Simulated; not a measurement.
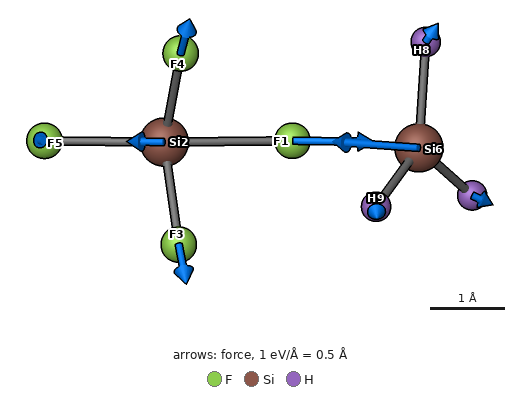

Starting geometry of Si₂H₃F₄ (multiplicity 2) with the computed forces as blue arrows. Style: ball-and-stick. Shown face on.

The reaction that was planned forms F1–Si6 and breaks F1–Si2 (atoms numbered from 1 in input order).

These are results of UKS PBE0-D4/def2-SVP, not measurements.

The input:
```yaml
crystal:
  periodic: [false, false, false]
  atoms:
    - {symbol: F, position_ang: [0.679500, -0.539400, -0.056300]}
    - {symbol: Si, position_ang: [0.772500, 0.612500, -1.399800]}
    - {symbol: F, position_ang: [-0.692200, 0.152500, -1.837200]}
    - {symbol: F, position_ang: [0.670700, 1.793600, -0.331400]}
    - {symbol: F, position_ang: [1.117200, 1.522700, -2.703800]}
    - {symbol: Si, position_ang: [-0.602200, -0.868400, 1.529300]}
    - {symbol: H, position_ang: [-0.311100, -2.289500, 1.519200]}
    - {symbol: H, position_ang: [0.148000, -0.010900, 2.424000]}
    - {symbol: H, position_ang: [-1.782500, -0.373000, 0.855900]}
basis:
  gaussian: {orbitals: def2-SVP}
magnetization: {spin_polarized: true, initial_magnetization: 1}
hamiltonian: {xc: pbe0, dispersion: d4}
relax: {f_tol: 0.04, max_steps: 150, escape_saddle: false, constraints: [{distance: [0, 5]}, {distance: [0, 1]}]}
```

Command:
```bash
dft run in.yaml --threads 4 --pin off --events-out ev --progress --plain --max-ram 63488MiB --backend cpu
```

### What follows when this structure is relaxed?

It isn't relaxed: the largest force vector, on Si6, is 2.85 eV/Å. The final displacements have little in common with the starting forces (cosine between the two patterns −0.08). The energy falls by 63.9 kJ/mol in 24 accepted moves (25 points after the start). The largest force component left free by the constraints goes from 1.3 to 0.035 eV/Å. The line search rejected the trial step at point 22 of the run, counted from 0. The largest move after the best rigid fit is that of F4, 1.50 Å. By element the largest moves are F 1.50 Å, H 1.07 Å, Si 0.65 Å. Some distances before and after: F4–Si6 3.488 → 1.774 Å, Si2–Si6 3.558 → 3.031 Å, Si2–F4 1.596 → 1.894 Å, Si6–H9 1.446 → 1.495 Å. New bonds form: F4–Si6 (3.49 → 1.77 Å). Among the angles between lasting bonds that change: F1–Si2–F5 169.2° → 152.7°, F1–Si2–F4 88.3° → 74.2°, F3–Si2–F4 109.8° → 95.7°.

Run time: the PBE0-D4/def2-SVP run behind this (9 atoms in its input) needed 54 s of wall time on 4 threads of AMD EPYC 7R13. The host was shared, and the program was a development build.
